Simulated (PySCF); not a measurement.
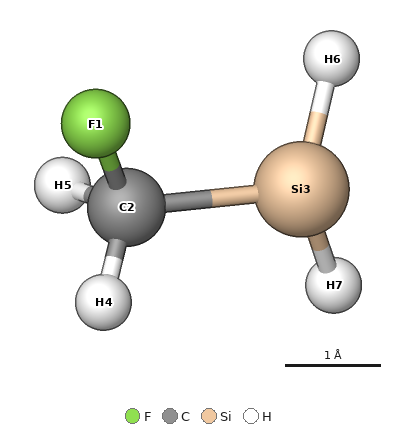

**Figure 1.** The input geometry (ball-and-stick view, seen at a tilt; atoms are numbered from 1 in the order of the input).

## CH$_{4}$FSi: geometry relaxation (part 1 of 2)

- system: CH$_{4}$FSi, multiplicity 2
- method: HF/6-31G**, UHF (PySCF 2.14.0)

The geometry comes from this level: GFN2-xTB symmetrised. Figures and captions count atoms from 1; the log counts them from 0 in places.

The input (run.py)
```python
from pyscf import gto, symm
from pyscf.hessian import thermo
from pyscf.geomopt.geometric_solver import kernel as optimise

mol = gto.Mole()
mol.atom = [
    ('F', (-1.543778, 0.018166, -0.228513)),
    ('C', (-0.293118, -0.187144, -0.778173)),
    ('Si', (1.068432, 0.052636, 0.546597)),
    ('H', (-0.303998, -1.194674, -1.203923)),
    ('H', (-0.203358, 0.532236, -1.599653)),
    ('H', (0.963042, 1.354556, 1.187337)),
    ('H', (2.364352, -0.271154, -0.034333)),
]
mol.max_memory = 1860
mol.verbose = 3
mol.basis = '6-31g**'
mol.spin = 1
mol.build()

calc0 = mol.UHF()
calc0.conv_tol = 1e-10
converged, mol_eq = optimise(calc0, maxsteps=60, convergence_set='GAU_TIGHT')
print('converged:', converged)
print(mol_eq.tostring())

calc0.reset(mol_eq)
mol = mol_eq
calc0.kernel()
if not calc0.converged:
    calc0 = calc0.newton().run(calc0.mo_coeff, calc0.mo_occ)
energy = calc0.e_tot
print('Final energy', energy)
hess = calc0.Hessian().kernel()
modes = thermo.harmonic_analysis(mol, hess)
thermo.dump_normal_mode(mol, modes)
symm.geom.TOLERANCE = 1e-3  # for the symmetry number
th = thermo.thermo(calc0, modes['freq_au'], 298.15, 101325)
thermo.dump_thermo(mol, th)
```

Hardware: 1 thread of Arm Neoverse V1, 24 GiB of memory available, shared host.

Launch command:
```bash
OMP_NUM_THREADS=1 python run.py
```

Output
```
#|     Arguments passed to driver run_optimizer():      |#
convergence_set           GAU_TIGHT
customengine              <pyscf.geomopt.geometric_solver.PySCFEngine object>
maxiter                   60
----------------------------------------------------------
Custom engine selected.
Bonds will be generated from interatomic distances less than 1.20 times sum of covalent radii
21 internal coordinates being used (instead of 21 Cartesians)
Internal coordinate system (atoms numbered from 1):
Distance 1-2
Distance 2-3
Distance 2-4
Distance 2-5
Distance 3-6
Distance 3-7
Angle 1-2-3
Angle 1-2-4
Angle 1-2-5
Angle 3-2-4
Angle 3-2-5
Angle 4-2-5
Angle 2-3-6
Angle 2-3-7
Angle 6-3-7
Dihedral 1-2-3-6
Dihedral 1-2-3-7
Dihedral 4-2-3-6
Dihedral 4-2-3-7
Dihedral 5-2-3-6
Dihedral 5-2-3-7
Translation-X 1-7
Translation-Y 1-7
Translation-Z 1-7
Rotation-A 1-7
Rotation-B 1-7
Rotation-C 1-7
<class 'geometric.internal.Distance'> : 6
<class 'geometric.internal.Angle'> : 9
<class 'geometric.internal.Dihedral'> : 6
<class 'geometric.internal.TranslationX'> : 1
<class 'geometric.internal.TranslationY'> : 1
<class 'geometric.internal.TranslationZ'> : 1
<class 'geometric.internal.RotationA'> : 1
<class 'geometric.internal.RotationB'> : 1
<class 'geometric.internal.RotationC'> : 1
> ===== Optimization Info: ====
> Job type: Energy minimization
> Maximum number of optimization cycles: 60
> Initial / maximum trust radius (Angstrom): 0.100 / 0.300
> Convergence Criteria:
> Will converge when all 5 criteria are reached:
>  |Delta-E| < 1.00e-06
>  RMS-Grad  < 1.00e-05
>  Max-Grad  < 1.50e-05
>  RMS-Disp  < 4.00e-05
>  Max-Disp  < 6.00e-05
> === End Optimization Info ===

Geometry optimization cycle 1
Cartesian coordinates (Angstrom)
 Atom        New coordinates             dX        dY        dZ
   F  -1.543778   0.018166  -0.228513    0.000000 -0.000000  0.000000
   C  -0.293118  -0.187144  -0.778173    0.000000  0.000000  0.000000
  Si   1.068432   0.052636   0.546597    0.000000  0.000000  0.000000
   H  -0.303998  -1.194674  -1.203923    0.000000  0.000000  0.000000
   H  -0.203358   0.532236  -1.599653    0.000000 -0.000000  0.000000
   H   0.963042   1.354556   1.187337    0.000000  0.000000  0.000000
   H   2.364352  -0.271154  -0.034333    0.000000  0.000000  0.000000

WARN: Mole.unit (angstrom) is changed to Bohr

WARN: HOMO -0.107572054628937 >= LUMO -0.107572054628937

converged SCF energy = -428.488111596547  <S^2> = 0.75413773  2S+1 = 2.0041335
--------------- UHF_Scanner gradients ---------------
         x                y                z
0 F    -0.0003000916    -0.0008437889    -0.0044286810
1 C     0.0061128444    -0.0011534704     0.0091275805
2 Si     0.0134209992     0.0134461489    -0.0022118495
3 H    -0.0050105787    -0.0062090461    -0.0018365307
4 H    -0.0030711481     0.0057850609    -0.0035138319
5 H    -0.0026917778    -0.0084956113    -0.0006037920
6 H    -0.0084602474    -0.0025292931     0.0034671046
----------------------------------------------
cycle 1: E = -428.488111597  dE = -428.488  norm(grad) = 0.0282895
Step    0 : Gradient = 1.069e-02/1.913e-02 (rms/max) Energy = -428.4881115965
Hessian Eigenvalues: 2.30000e-02 4.79986e-02 5.00000e-02 ... 3.41706e-01 3.43720e-01 4.88366e-01

Geometry optimization cycle 2
Cartesian coordinates (Angstrom)
 Atom        New coordinates             dX        dY        dZ
   F  -1.549230   0.023810  -0.213074   -0.005452  0.005644  0.015439
   C  -0.302963  -0.186683  -0.775015   -0.009845  0.000461  0.003158
  Si   1.039942   0.013025   0.565733   -0.028490 -0.039611  0.019136
   H  -0.283004  -1.180280  -1.207598    0.020994  0.014394 -0.003675
   H  -0.172059   0.526314  -1.583723    0.031299 -0.005922  0.015930
   H   0.962165   1.363225   1.157478   -0.000877  0.008669 -0.029859
   H   2.356723  -0.254790  -0.054462   -0.007629  0.016364 -0.020129
converged SCF energy = -428.489547290319  <S^2> = 0.7534821  2S+1 = 2.0034791
--------------- UHF_Scanner gradients ---------------
         x                y                z
0 F    -0.0020205263     0.0006836764     0.0020140509
1 C     0.0013510679     0.0000310734    -0.0014616857
2 Si     0.0013722581     0.0003072782     0.0005659465
3 H     0.0011976388     0.0006374053     0.0002623568
4 H     0.0005023630    -0.0004361699    -0.0005141684
5 H    -0.0017838677    -0.0000225182    -0.0000025894
6 H    -0.0006189338    -0.0012007451    -0.0008639107
----------------------------------------------
cycle 2: E = -428.48954729  dE = -0.00143569  norm(grad) = 0.00482052
Step    1 : Displace = 3.113e-02/5.241e-02 (rms/max) Trust = 1.000e-01 (=) Grad = 1.822e-03/2.934e-03 (rms/max) E (change) = -428.4895472903 (-1.436e-03) Quality = 0.985
Hessian Eigenvalues: 2.29847e-02 4.40081e-02 5.00000e-02 ... 3.40960e-01 3.47501e-01 4.95664e-01

Geometry optimization cycle 3
Cartesian coordinates (Angstrom)
 Atom        New coordinates             dX        dY        dZ
   F  -1.553132   0.019427  -0.221454   -0.003902 -0.004383 -0.008380
   C  -0.306722  -0.189683  -0.776655   -0.003759 -0.002999 -0.001639
  Si   1.037647   0.012208   0.565783   -0.002295 -0.000818  0.000050
   H  -0.292464  -1.182507  -1.212258   -0.009460 -0.002227 -0.004660
   H  -0.176750   0.526196  -1.581876   -0.004691 -0.000118  0.001848
   H   0.979863   1.363827   1.159253    0.017699  0.000602  0.001775
   H   2.363132  -0.244847  -0.043455    0.006409  0.009943  0.011007
converged SCF energy = -428.489649477281  <S^2> = 0.75348001  2S+1 = 2.003477
--------------- UHF_Scanner gradients ---------------
         x                y                z
0 F    -0.0002634868     0.0001014392     0.0001720454
1 C     0.0006117629     0.0001958653    -0.0006544772
2 Si     0.0000970589    -0.0000771963     0.0002707272
3 H    -0.0000835785     0.0003147181     0.0001017141
4 H    -0.0001861899    -0.0004997933     0.0002418680
5 H    -0.0004760257     0.0003307848     0.0002611733
6 H     0.0003004591    -0.0003658177    -0.0003930508
----------------------------------------------
cycle 3: E = -428.489649477  dE = -0.000102187  norm(grad) = 0.00151033
Step    2 : Displace = 1.106e-02/1.784e-02 (rms/max) Trust = 1.414e-01 (+) Grad = 5.709e-04/9.170e-04 (rms/max) E (change) = -428.4896494773 (-1.022e-04) Quality = 1.171
Hessian Eigenvalues: 2.26630e-02 4.06787e-02 5.00000e-02 ... 3.43963e-01 3.45062e-01 4.92736e-01

Geometry optimization cycle 4
Cartesian coordinates (Angstrom)
 Atom        New coordinates             dX        dY        dZ
   F  -1.555061   0.017081  -0.222670   -0.001929 -0.002347 -0.001216
   C  -0.308435  -0.190355  -0.776599   -0.001713 -0.000672  0.000055
  Si   1.035887   0.011550   0.565829   -0.001760 -0.000658  0.000046
   H  -0.292454  -1.183080  -1.213649    0.000010 -0.000573 -0.001391
   H  -0.176657   0.528116  -1.580331    0.000093  0.001920  0.001545
   H   0.986080   1.363481   1.156560    0.006217 -0.000346 -0.002693
   H   2.362214  -0.242172  -0.039801   -0.000917  0.002676  0.003654
converged SCF energy = -428.48965776259  <S^2> = 0.75347334  2S+1 = 2.0034703
--------------- UHF_Scanner gradients ---------------
         x                y                z
0 F    -0.0000561750     0.0000596001     0.0000787212
1 C     0.0000770889     0.0000442726    -0.0000783657
2 Si     0.0000212609    -0.0000451238    -0.0000216980
3 H    -0.0000507581    -0.0000858072     0.0000303996
4 H     0.0000381464    -0.0000074309    -0.0000433998
5 H    -0.0000172829    -0.0000651094     0.0000092450
6 H    -0.0000122803     0.0000995986     0.0000250976
----------------------------------------------
cycle 4: E = -428.489657763  dE = -8.28531e-06  norm(grad) = 0.000243904
Step    3 : Displace = 3.652e-03/6.802e-03 (rms/max) Trust = 2.000e-01 (+) Grad = 9.219e-05/1.185e-04 (rms/max) E (change) = -428.4896577626 (-8.285e-06) Quality = 1.014
Hessian Eigenvalues: 1.93918e-02 4.30506e-02 5.00000e-02 ... 3.44545e-01 3.50748e-01 4.90205e-01

Geometry optimization cycle 5
Cartesian coordinates (Angstrom)
 Atom        New coordinates             dX        dY        dZ
   F  -1.555664   0.015464  -0.223026   -0.000603 -0.001616 -0.000356
   C  -0.308643  -0.190239  -0.776361   -0.000207  0.000116  0.000239
  Si   1.035590   0.011953   0.566110   -0.000298  0.000403  0.000280
   H  -0.291410  -1.182480  -1.214291    0.001044  0.000599 -0.000642
   H  -0.177281   0.528981  -1.579493   -0.000624  0.000864  0.000837
   H   0.987251   1.364567   1.155610    0.001171  0.001086 -0.000950
   H   2.361731  -0.243624  -0.039210   -0.000483 -0.001453  0.000591
converged SCF energy = -428.489658747434  <S^2> = 0.75347499  2S+1 = 2.003472
--------------- UHF_Scanner gradients ---------------
         x                y                z
0 F     0.0000025963     0.0000446737     0.0000128273
1 C     0.0000143526    -0.0000037748    -0.0000125709
2 Si     0.0000174278    -0.0000559646    -0.0000495962
3 H    -0.0000565919    -0.0000290910     0.0000354606
4 H     0.0000291034    -0.0000116948    -0.0000348594
5 H    -0.0000076227    -0.0000384761     0.0000228706
6 H     0.0000007345     0.0000943277     0.0000258679
----------------------------------------------
cycle 5: E = -428.489658747  dE = -9.84844e-07  norm(grad) = 0.000166058
Step    4 : Displace = 1.383e-03/1.863e-03 (rms/max) Trust = 2.828e-01 (+) Grad = 6.276e-05/9.781e-05 (rms/max) E (change) = -428.4896587474 (-9.848e-07) Quality = 1.846
Hessian Eigenvalues: 2.59967e-03 4.14683e-02 5.00000e-02 ... 3.45262e-01 3.62660e-01 5.32899e-01

Geometry optimization cycle 6
Cartesian coordinates (Angstrom)
 Atom        New coordinates             dX        dY        dZ
   F  -1.559545   0.003227  -0.224367   -0.003881 -0.012237 -0.001341
   C  -0.309761  -0.188925  -0.774929   -0.001118  0.001313  0.001432
  Si   1.033220   0.015076   0.568426   -0.002369  0.003123  0.002316
   H  -0.282843  -1.178089  -1.219171    0.008567  0.004391 -0.004880
   H  -0.182007   0.536051  -1.573522   -0.004726  0.007070  0.005971
   H   0.995078   1.372679   1.147735    0.007826  0.008112 -0.007876
   H   2.357432  -0.255397  -0.034832   -0.004299 -0.011773  0.004378
converged SCF energy = -428.48966274239  <S^2> = 0.75348606  2S+1 = 2.003483
--------------- UHF_Scanner gradients ---------------
         x                y                z
0 F     0.0002059020    -0.0000374442    -0.0001955812
1 C    -0.0002853089    -0.0000376794     0.0002608997
2 Si     0.0000407139    -0.0000292653    -0.0000726408
3 H    -0.0000203757     0.0000601563     0.0000033899
4 H     0.0000473635    -0.0000079825    -0.0000190374
5 H     0.0000021671     0.0000309022     0.0000405708
6 H     0.0000095380     0.0000213129    -0.0000176010
----------------------------------------------
cycle 6: E = -428.489662742  dE = -3.99496e-06  norm(grad) = 0.000500905
Step    5 : Displace = 1.057e-02/1.380e-02 (rms/max) Trust = 3.000e-01 (+) Grad = 1.893e-04/3.884e-04 (rms/max) E (change) = -428.4896627424 (-3.995e-06) Quality = 1.139
Hessian Eigenvalues: 2.05141e-03 4.13546e-02 5.00000e-02 ... 3.45228e-01 3.63123e-01 5.50097e-01

Geometry optimization cycle 7
Cartesian coordinates (Angstrom)
 Atom        New coordinates             dX        dY        dZ
   F  -1.560103   0.000225  -0.223949   -0.000558 -0.003002  0.000418
   C  -0.309831  -0.188499  -0.774958   -0.000070  0.000426 -0.000029
  Si   1.032616   0.015841   0.568870   -0.000604  0.000765  0.000445
   H  -0.280716  -1.177005  -1.220612    0.002128  0.001084 -0.001441
   H  -0.183730   0.538010  -1.572387   -0.001723  0.001959  0.001135
   H   0.996724   1.374631   1.145431    0.001646  0.001952 -0.002304
   H   2.356613  -0.258581  -0.033057   -0.000819 -0.003183  0.001776
converged SCF energy = -428.489663325942  <S^2> = 0.7534897  2S+1 = 2.0034867
--------------- UHF_Scanner gradients ---------------
         x                y                z
0 F     0.0001305995    -0.0000230641    -0.0001359035
1 C    -0.0002156990    -0.0000200385     0.0001838054
2 Si     0.0000392450    -0.0000039232    -0.0000381665
3 H     0.0000080126     0.0000319202    -0.0000014107
4 H     0.0000386022    -0.0000027127    -0.0000102558
5 H    -0.0000019411     0.0000162326     0.0000256603
6 H     0.0000011808     0.0000015857    -0.0000237291
----------------------------------------------
cycle 7: E = -428.489663326  dE = -5.83551e-07  norm(grad) = 0.000352083
Step    6 : Displace = 2.738e-03/3.743e-03 (rms/max) Trust = 3.000e-01 (=) Grad = 1.331e-04/2.841e-04 (rms/max) E (change) = -428.4896633259 (-5.836e-07) Quality = 1.518
Hessian Eigenvalues: 1.72763e-03 4.09827e-02 5.00000e-02 ... 3.44544e-01 3.62450e-01 4.72843e-01

Geometry optimization cycle 8
Cartesian coordinates (Angstrom)
 Atom        New coordinates             dX        dY        dZ
   F  -1.560141  -0.002431  -0.222875   -0.000038 -0.002656  0.001074
   C  -0.309704  -0.188074  -0.775351    0.000127  0.000426 -0.000393
  Si   1.032084   0.016432   0.569097   -0.000532  0.000591  0.000226
   H  -0.279140  -1.176025  -1.222208    0.001575  0.000980 -0.001596
   H  -0.185781   0.539890  -1.571722   -0.002051  0.001881  0.000665
   H   0.997941   1.376301   1.143048    0.001217  0.001670 -0.002383
   H   2.356315  -0.261473  -0.030649   -0.000298 -0.002892  0.002408
converged SCF energy = -428.4896637313  <S^2> = 0.75349356  2S+1 = 2.0034905
--------------- UHF_Scanner gradients ---------------
         x                y                z
0 F     0.0000065258    -0.0000062769    -0.0000203520
1 C    -0.0000376425     0.0000140604     0.0000212347
2 Si     0.0000127634     0.0000090936     0.0000063508
3 H     0.0000148498    -0.0000062728     0.0000050452
4 H     0.0000112880     0.0000004914    -0.0000003037
5 H    -0.0000011602    -0.0000041482     0.0000029863
6 H    -0.0000066243    -0.0000069473    -0.0000149614
----------------------------------------------
cycle 8: E = -428.489663731  dE = -4.05359e-07  norm(grad) = 6.00351e-05
Step    7 : Displace = 2.608e-03/3.788e-03 (rms/max) Trust = 3.000e-01 (=) Grad = 2.269e-05/4.545e-05 (rms/max) E (change) = -428.4896637313 (-4.054e-07) Quality = 1.148
Hessian Eigenvalues: 1.87083e-03 4.07857e-02 4.99998e-02 ... 3.44696e-01 3.62794e-01 4.76579e-01

Geometry optimization cycle 9
Cartesian coordinates (Angstrom)
 Atom        New coordinates             dX        dY        dZ
   F  -1.559906  -0.002384  -0.222512    0.000235  0.000047  0.000363
   C  -0.309631  -0.188093  -0.775512    0.000073 -0.000019 -0.000161
  Si   1.032110   0.016375   0.568989    0.000026 -0.000058 -0.000107
   H  -0.279353  -1.176018  -1.222432   -0.000212  0.000006 -0.000224
   H  -0.186030   0.539945  -1.571849   -0.000249  0.000054 -0.000127
   H   0.997783   1.376275   1.142850   -0.000158 -0.000026 -0.000198
   H   2.356601  -0.261478  -0.030195    0.000286 -0.000005  0.000454
converged SCF energy = -428.489663765704  <S^2> = 0.75349406  2S+1 = 2.003491
--------------- UHF_Scanner gradients ---------------
         x                y                z
0 F    -0.0000117259     0.0000014246     0.0000025197
1 C     0.0000047547     0.0000084419    -0.0000074575
2 Si     0.0000002547     0.0000038734     0.0000042616
3 H     0.0000080332    -0.0000069600     0.0000030672
4 H    -0.0000002737    -0.0000006543     0.0000012202
5 H     0.0000012244    -0.0000033124     0.0000010554
6 H    -0.0000022674    -0.0000028133    -0.0000046665
----------------------------------------------
cycle 9: E = -428.489663766  dE = -3.44039e-08  norm(grad) = 2.23916e-05
Step    8 : Displace = 3.307e-04/5.400e-04 (rms/max) Trust = 3.000e-01 (=) Grad = 8.463e-06/1.223e-05 (rms/max) E (change) = -428.4896637657 (-3.440e-08) Quality = 1.235
Hessian Eigenvalues: 1.88328e-03 4.10937e-02 4.99581e-02 ... 3.44849e-01 3.62502e-01 4.85162e-01

Geometry optimization cycle 10
Cartesian coordinates (Angstrom)
 Atom        New coordinates             dX        dY        dZ
   F  -1.559779  -0.002204  -0.222395    0.000127  0.000180  0.000118
   C  -0.309604  -0.188140  -0.775547    0.000027 -0.000047 -0.000035
  Si   1.032167   0.016297   0.568930    0.000057 -0.000078 -0.000059
   H  -0.279587  -1.176069  -1.222456   -0.000234 -0.000051 -0.000023
   H  -0.185988   0.539857  -1.571920    0.000042 -0.000087 -0.000071
   H   0.997600   1.376164   1.142866   -0.000182 -0.000111  0.000016
   H   2.356765  -0.261283  -0.030139    0.000163  0.000194  0.000055
converged SCF energy = -428.489663770066  <S^2> = 0.75349392  2S+1 = 2.0034909
--------------- UHF_Scanner gradients ---------------
         x                y                z
0 F    -0.0000041899     0.0000003030     0.0000020990
1 C     0.0000062382     0.0000035358    -0.0000046922
2 Si    -0.0000018668    -0.0000006015     0.0000009885
3 H     0.0000009357    -0.0000017188     0.0000017535
4 H    -0.0000016451    -0.0000009463     0.0000000396
5 H     0.0000010036    -0.0000010313     0.0000004857
6 H    -0.0000004756     0.0000004591    -0.0000006742
----------------------------------------------
cycle 10: E = -428.48966377  dE = -4.36211e-09  norm(grad) = 1.06778e-05
Step    9 : Displace = 1.944e-04/2.558e-04 (rms/max) Trust = 3.000e-01 (=) Grad = 4.036e-06/8.569e-06 (rms/max) E (change) = -428.4896637701 (-4.362e-09) Quality = 1.116
Hessian Eigenvalues: 2.02798e-03 4.10965e-02 4.98883e-02 ... 3.43977e-01 3.62590e-01 4.72488e-01

Geometry optimization cycle 11
Cartesian coordinates (Angstrom)
 Atom        New coordinates             dX        dY        dZ
   F  -1.559774  -0.002231  -0.222375    0.000005 -0.000027  0.000019
   C  -0.309607  -0.188149  -0.775541   -0.000004 -0.000009  0.000006
  Si   1.032169   0.016298   0.568930    0.000003  0.000001 -0.000000
   H  -0.279594  -1.176056  -1.222496   -0.000008  0.000013 -0.000040
   H  -0.185995   0.539880  -1.571888   -0.000006  0.000023  0.000032
   H   0.997596   1.376191   1.142810   -0.000004  0.000027 -0.000056
   H   2.356779  -0.261312  -0.030100    0.000014 -0.000028  0.000039
converged SCF energy = -428.489663770368  <S^2> = 0.75349393  2S+1 = 2.0034909
--------------- UHF_Scanner gradients ---------------
         x                y                z
0 F    -0.0000009593    -0.0000001076     0.0000007782
1 C     0.0000020771     0.0000006440    -0.0000010869
2 Si    -0.0000011750    -0.0000000834    -0.0000001680
3 H     0.0000000192    -0.0000002069     0.0000001344
4 H    -0.0000007467    -0.0000002930     0.0000000803
5 H     0.0000005949     0.0000000883    -0.0000001152
6 H     0.0000001898    -0.0000000415     0.0000003773
----------------------------------------------
cycle 11: E = -428.48966377  dE = -3.02066e-10  norm(grad) = 3.18271e-06
```

Run time: the PySCF run behind this (7 atoms in its input) took 62 s of wall time on one thread of Arm Neoverse V1. The machine was shared with other jobs.
